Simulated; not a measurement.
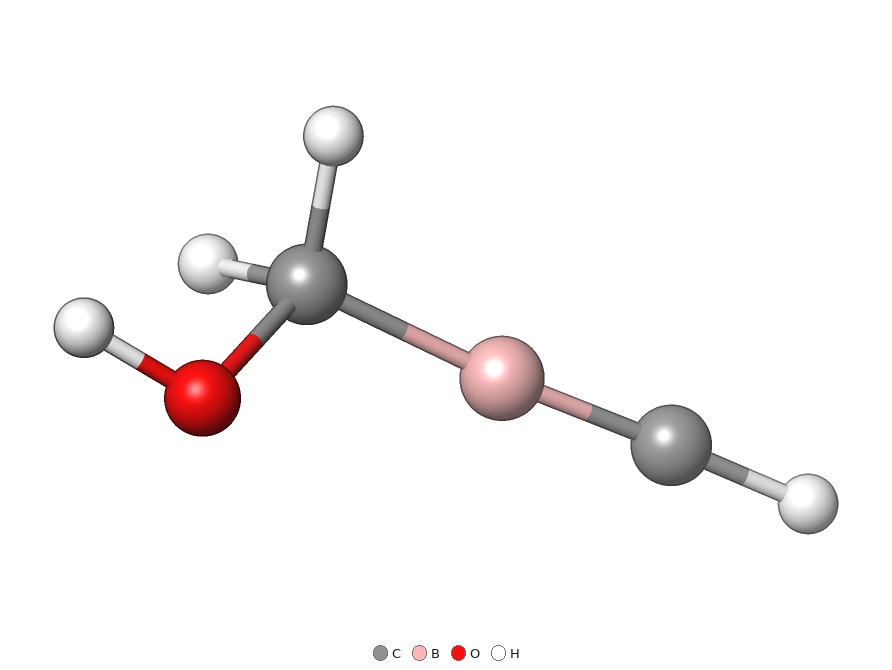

A ball-and-stick model of a molecule.

Charge −1, singlet. The computed structure is the end point of a PBE-D4/def2-SVPD optimisation. No frequency run is at hand to confirm it as a minimum.

### Give the formula.

C2H4BO(-), 8 atoms: 2 carbon, 4 hydrogen, 1 boron and 1 oxygen.

### Which point group does it belong to?

Cs.

### How many sets of symmetry-equivalent atoms are there?

7: 1 C, 1 B, 1 C, 1 O, 1 H, 1 H, 2 H.

Run time: the run behind this (8 atoms in its input) needed 20 s (wall time) on 2 threads of Arm Neoverse V2. The host was shared, so the time is rough. The program was a development build.
